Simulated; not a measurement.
## Single-point calculation, with input and output: BaTiO3

BaTiO3 (Pm-3m, 5 atoms in the cell), computed with DFT PBE+U, scalar-relativistic, plane waves, PAW, Ueff = 4 eV on Ti d, no spin polarisation.

The structure was built on a prototype by a generator; it need not be a known phase. It belongs to a series of runs on one base structure; here: Eu -> Ba on all its sites, cell and atoms relaxed.

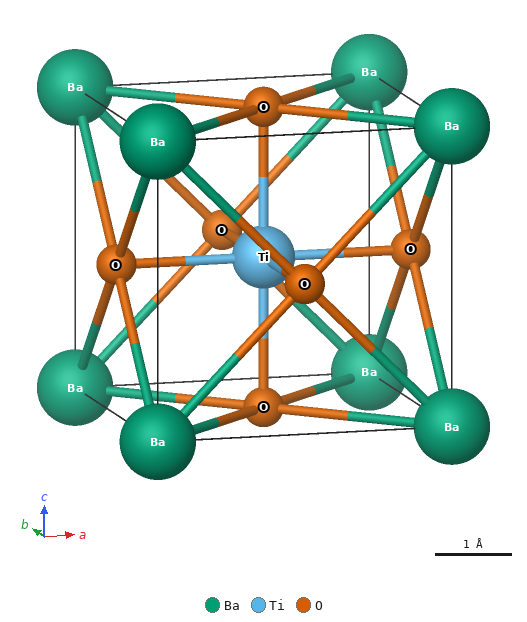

Figure 1. The input geometry (ball-and-stick view of the cell of the calculation, seen slightly off an axis). An atom can appear more than once, as a periodic image.

## Input file
```yaml
crystal:
  lattice:
    - [4.0285288873, 0.0, 0.0]
    - [0.0, 4.0285288873, 0.0]
    - [0.0, 0.0, 4.0285288873]
  atoms:
    - { symbol: Ba, position: [0.0, 0.0, 0.0] }
    - { symbol: Ti, position: [0.5, 0.5, 0.5] }
    - { symbol: O, position: [0.0, 0.5, 0.5] }
    - { symbol: O, position: [0.5, 0.5, 0.0] }
    - { symbol: O, position: [0.5, 0.0, 0.5] }
basis:
  ecutwfc: 420
kpoints:
  mp_grid: { grid: [4, 4, 4] }
hamiltonian:
  xc: pbe
  hubbard: { sites: [{ species: Ti, l: d, u_eff: 4.0 }] }
scf:
  occupations: { method: gaussian, width: 0.1 }
output:
  forces: true
  stress: true
  eigenvalues: true
```

Machine: 8 threads of Arm Neoverse V1, 24 GiB of memory available, shared host.

Run as:
```bash
dft run input.yaml --threads 8 --pin off --max-ram 14336MiB --backend cpu --events-out ev --progress --plain --runs-dir out
```

## The program's output
```
Ba: projections on atomic orbitals take those of the free atom [Kr 4d10] 5s2 5p6 6s2, of charge +0.00 (hamiltonian.pseudopotentials.projection_atoms); the dataset's partial waves leave at most 9.7e-6 of an orbital's norm unspanned inside its sphere
Ti: projections on atomic orbitals take those of the free atom [Ne] 3s2 3p6 3d2 4s2, of charge +0.00 (hamiltonian.pseudopotentials.projection_atoms); the dataset's partial waves leave at most 4.1e-7 of an orbital's norm unspanned inside its sphere
O: projections on atomic orbitals take those of the free atom [He] 2s2 2p4, of charge +0.00 (hamiltonian.pseudopotentials.projection_atoms); the dataset's partial waves leave at most 1.9e-8 of an orbital's norm unspanned inside its sphere
Engine: dft, aarch64-unknown-linux-gnu
Pseudopotentials: kind: paw
Pseudopotential: Ba, paw, valence charge 10, recommended cutoff 420 eV (normal), Ba.paw
Pseudopotential: Ti, paw, valence charge 12, recommended cutoff 420 eV (normal), Ti.paw
Pseudopotential: O, paw, valence charge 6, recommended cutoff 420 eV (normal), O.paw
Functional definition: PBE
  parameter kappa = 0.804
  parameter beta = 0.06672455060314922
  exchange = pbe_x(kappa = kappa, mu = beta*pi^2/3)
  correlation = pbe_c(beta = beta)
Crystal: 5 atoms, lattice volume = 65.379 Å³
Basis set: ecut = 420 eV, 1309 PW (Γ), exchange–correlation on 54×54×54 points (8 copies of the dense FFT grid, shifted against one another)
Bands: 25, of which v1, the nominal top of the filled ones, is band 20 counted from 1 (19 counted from 0)
Symmetry: 48 space group operations
Space group: Pm-3m (ITA 221), of the structure as read, at distance tolerance 4.0e-5 Å
k-points: 10 of 64
Non-local potential: Ba, projectors of the file, l = 0: 3, l = 1: 2, l = 2: 2, l = 3: 2
Non-local potential: Ti, projectors of the file, l = 0: 3, l = 1: 2, l = 2: 3, l = 3: 1
Non-local potential: O, projectors of the file, l = 0: 2, l = 1: 2, l = 2: 1
PAW form: soft (Blöchl's): semilocal exchange-correlation on the pseudo side does not see the compensation charge
PAW one-centre angular grid: Ba, 194 points (default); XC on 64 Gauss nodes
PAW one-centre angular grid: Ti, 590 points (default); XC on 64 Gauss nodes
PAW one-centre angular grid: O, 110 points (default); XC on 64 Gauss nodes
Initial density: superposition of atomic densities (chi_scale 0.1, normalization cell, long waves kept (reshape's long-wave potential 0.00 eV rms))
Initial wavefunctions: pseudopotential atomic-orbital guess
Functional: x = pbe(κ = 0.804, μ = 0.2195149727645171), c = pbe(β = 0.06672455060314922)
SCF iter   1: F=—  HF=-10156.903617 eV  |F-HF|=—  |Δ(HF+E_count)|=         —  Δρ=6.15e-2  dr2=3.72e0  ethr=3.10e-3  ⟨swp⟩=7.1  Hψ=1306  notcnv=0
preconditioner: auto → Resta (q_TF=auto, 2.514 Å⁻¹)  ε∞=5.3  [insulator: Δε(μ)=3.424 eV  Ē_g=12.091 eV  σ=0.100 eV  W_gap=1.00  n_scr=18 (ndim 8)  ℏωp=25.2 eV  f_vac=0.000  D(μ)=0.00/eV (n_scr^D=0)  ε∞_Penn≈5.3]
SCF iter   2: F=—  HF=-10156.182484 eV  |F-HF|=—  |Δ(HF+E_count)|=   7.21e-1  Δρ=3.22e-2  dr2=6.43e-1  ethr=3.10e-3  ⟨swp⟩=3.0  Hψ=603  notcnv=0  defer=10
SCF iter   3: F=—  HF=-10156.106862 eV  |F-HF|=—  |Δ(HF+E_count)|=   7.56e-2  Δρ=1.45e-2  dr2=1.78e-1  ethr=1.61e-3  ⟨swp⟩=2.4  Hψ=389  notcnv=0  defer=10
SCF iter   4: F=—  HF=-10156.097478 eV  |F-HF|=—  |Δ(HF+E_count)|=   9.38e-3  Δρ=7.19e-3  dr2=3.08e-2  ethr=4.45e-4  ⟨swp⟩=2.1  Hψ=411  notcnv=0  defer=10
SCF iter   5: F=—  HF=-10156.098015 eV  |F-HF|=—  |Δ(HF+E_count)|=   5.37e-4  Δρ=1.78e-3  dr2=2.05e-3  ethr=7.70e-5  ⟨swp⟩=2.6  Hψ=522  notcnv=0  defer=10
SCF iter   6: F=—  HF=-10156.098628 eV  |F-HF|=—  |Δ(HF+E_count)|=   6.13e-4  Δρ=4.22e-4  dr2=1.17e-4  ethr=5.14e-6  ⟨swp⟩=2.2  Hψ=375  notcnv=0  defer=10
SCF iter   7: F=—  HF=-10156.098683 eV  |F-HF|=—  |Δ(HF+E_count)|=   5.51e-5  Δρ=7.76e-5  dr2=3.30e-6  ethr=2.91e-7  ⟨swp⟩=2.0  Hψ=412  notcnv=0  defer=10
SCF iter   8: F=—  HF=-10156.098689 eV  |F-HF|=—  |Δ(HF+E_count)|=   5.96e-6  Δρ=1.40e-5  dr2=1.90e-7  ethr=8.25e-9  ⟨swp⟩=2.0  Hψ=399  notcnv=0  defer=10
SCF iter   9: F=-10156.098690 eV  HF=-10156.098690 eV  |F-HF|=6.98e-10  |Δ(HF+E_count)|=   1.49e-7  Δρ=2.30e-6  dr2=3.51e-9  ethr=2.50e-10  ⟨swp⟩=10.6  Hψ=1269  notcnv=0
SCF 1 converged in 9 iterations: F = -10156.098690 eV  dr2 = 3.51e-9
  greatest PAW one-centre occupation: 0.999 electrons in one spin orbital (limit 2), on the Ti atom at site 1 (counted from 0), in its partial waves of l = 0
SCF converged after 9 iterations
Free energy (F): -10156.098690 eV
Harris-Foulkes:  -10156.098690 eV  (|F-HF|=6.98e-10)
Internal energy: -10156.098690 eV  (E = F + TS)
E sigma→0 (E₀):  -10156.098690 eV
Fermi energy:    11.309606 eV
--- Per-component energies (eV) ---
  E_band       = -154.070194
  E_kinetic    = 967.671352
  E_local      = -2110.255879  (includes V_loc(G=0)·N_el)
  E_nonlocal   = 201.723879
  E_hartree    = 818.697363
  E_xc         = -491.278255
  E_vxc        = -545.842972  (∫ρ·V_xc dr)
  E_hubbard    = 3.336085  (on-site DFT+U / exact-exchange correction)
  E_vhub       = 2.333988  (the Hubbard potential's part of the band-sum identity)
  E_paw        = -6743.355956  (= ΣΔE_a)
  E_vpaw       = -307.102812  (= ΣTr[D̂ρ^β])
  E_aug_tail   = 0.007450  (compensation charges beyond the density's cutoff)
  E_ewald      = -2802.644729
  E_smearing   = -0.000000  (= −TS)
  E_closure    = -0.000000  (closes the sum)
  Σ components = -10156.098690   (vs F -10156.098690, Δ=0.00e0)
--- Forces (eV/Å), atoms counted from 1 ---
  atom   1  Ba    -0.00000000    -0.00000000     0.00000000
  atom   2  Ti     0.00000000    -0.00000000    -0.00000000
  atom   3  O      0.00000000     0.00000000     0.00000000
  atom   4  O      0.00000000    -0.00000000    -0.00000000
  atom   5  O      0.00000000    -0.00000000     0.00000000
  max |Σ_I F_I| component: 1.24e-28 eV/Å
--- Stress (GPa, compression-positive) ---
        0.069203       0.000000       0.000000
        0.000000       0.069203       0.000000
        0.000000       0.000000       0.069203
  P = ⅓ Tr σ = 0.0692 GPa (0.692 kbar)
--- Band table (eV; the first three rows and the last of 10) ---
  k-point 0: bands = ["-47.5911", "-23.7458", "-23.7458", "-23.7458", "-14.5296", "-6.6524", "-5.8640", "-5.8640", "0.2761", "0.2761", "0.2761", "7.8019", "7.8019", "7.8019", "9.1179", "9.1179", "9.1179", "10.0427", "10.0427", "10.0427", "12.4053", "12.4053", "12.4053", "13.7629", "13.7629"]
  k-point 1: bands = ["-47.5906", "-23.7654", "-23.7450", "-23.7450", "-14.4757", "-6.6961", "-5.8507", "-5.8282", "0.3635", "0.3635", "0.4709", "6.9719", "7.6484", "7.6484", "8.7171", "8.7345", "8.7345", "8.9892", "9.7289", "9.7289", "12.4572", "13.1832", "13.1832", "13.7793", "14.9419"]
  k-point 2: bands = ["-47.5897", "-23.7852", "-23.7442", "-23.7442", "-14.4203", "-6.8109", "-5.8372", "-5.7036", "0.4556", "0.4556", "0.6613", "6.2078", "7.4039", "7.4039", "8.2976", "8.3778", "8.5493", "8.5493", "9.4658", "9.4658", "12.5110", "13.7909", "13.8434", "13.8434", "15.7300"]
  k-point 9: bands = ["-47.5892", "-23.7808", "-23.7808", "-23.7808", "-14.2861", "-5.7606", "-5.7606", "-5.7606", "-0.3545", "-0.3545", "-0.3545", "5.5931", "6.4292", "6.4292", "7.9933", "7.9933", "7.9933", "10.2139", "10.2139", "10.2139", "14.3889", "14.3889", "14.3889", "16.8507", "16.8507"]
Occupation matrices written to [file]
```

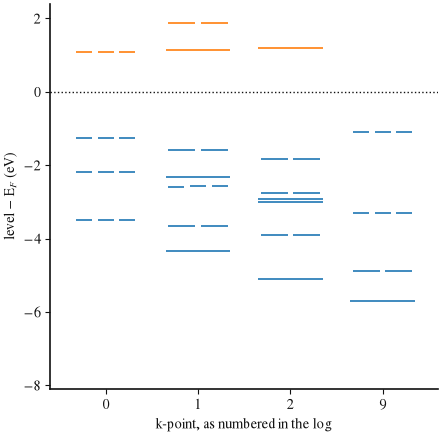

Figure 2. Kohn–Sham levels near the Fermi level (dotted) at the few k-points that the log prints; levels within 0.02 eV of each other stand side by side. Among these points the highest filled and lowest empty levels are 2.19 eV apart, which is the gap on the mesh.

## Results in brief

| quantity | value |
| --- | --- |
| outcome | converged |
| space group (tolerance 0.01 Å) | Pm-3m (221) |
| electrons treated | 40 |
| free energy | −10156.0987 eV |
| Fermi energy | 11.310 eV |
| gap on the k-point mesh | 2.19 eV |
| pressure | 0.07 GPa |
| largest force (length of the vector) | under 0.001 eV/Å |
| wall time | 0.74 s (CPU time 3.8 s) |
| peak memory | 0.41 GiB |
